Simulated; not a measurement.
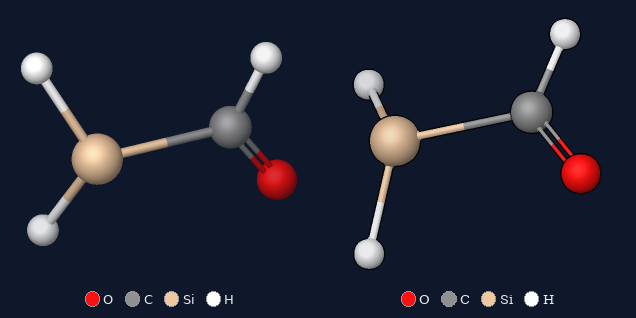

Both panels show the same species.

Charge 0, doublet. Computed geometry: PBE0-D4/def2-TZVP optimisation. No frequency run is at hand to confirm it as a minimum.

What does the picture show?

The molecule is CH3OSi. SMILES: `O=C[SiH2]`. It has no ring. Among its groups: Si–H bond. This geometry has C1 symmetry. It is an open-shell species. Coordination, clear cases only: 1 C trigonal planar.

More results for the same structure follow; atom numbers are the same in all pictures, views and colours differ.

### Electronic properties

No frequency run is at hand to confirm it as a minimum. Level of theory: UHF-CCSD(T), frozen core/def2-TZVPP.

Computed properties:

- ⟨S²⟩ of the determinant: 0.844
- T1 diagnostic: 0.029

### Dipole moment

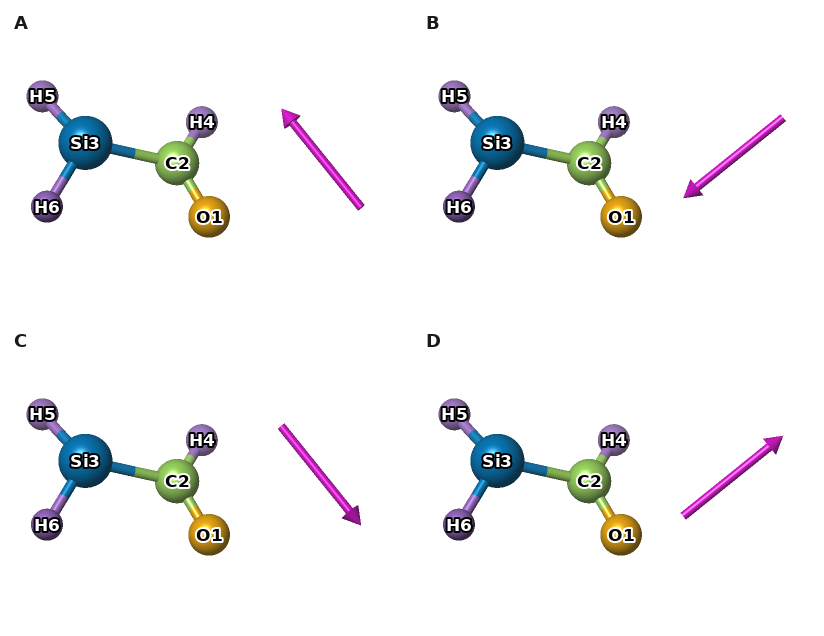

The same molecule four times, each with an arrow. No frequency run is at hand to confirm it as a minimum. Properties computed with UKS PBE0-D4/def2-TZVP.

**Which arrow points along the dipole moment, from the negative to the positive end?**

A. The dipole moment is 2.33 D; it points from the side of O1 to the side of H5 (the outermost atoms at the two ends).

### Charges

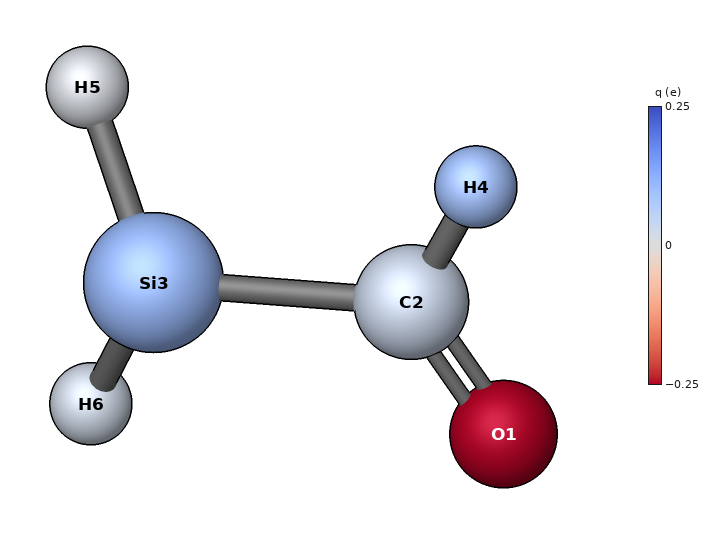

Atoms are coloured by their Mulliken charges. No frequency run is at hand to confirm it as a minimum. Level of theory: UKS PBE0-D4/def2-TZVP.

**Which atom carries the highest charge (most positive or least negative)?**

Si3 (0.10 e).

**And the lowest?**

O1 (−0.25 e).

List the Mulliken charges.

| atom | value (e) |
| --- | --- |
| O1 | −0.25 |
| C2 | 0.03 |
| Si3 | 0.10 |
| H4 | 0.09 |
| H5 | 0.01 |
| H6 | 0.02 |

Mulliken values depend strongly on the basis set and can even reverse the polarity of a bond.

Wall times with 6 atoms in the input: PBE0-D4/def2-TZVP relaxation, 35 s; CCSD(T)/def2-TZVPP, 47 s. They ran on 2 threads of Arm Neoverse V1. Launch command: `dft run in.yaml --threads 2 --pin off --events-out ev --progress --plain --max-ram 4352MiB`. Each time covers all that its run computed. The hosts were shared, and the program was a development build.
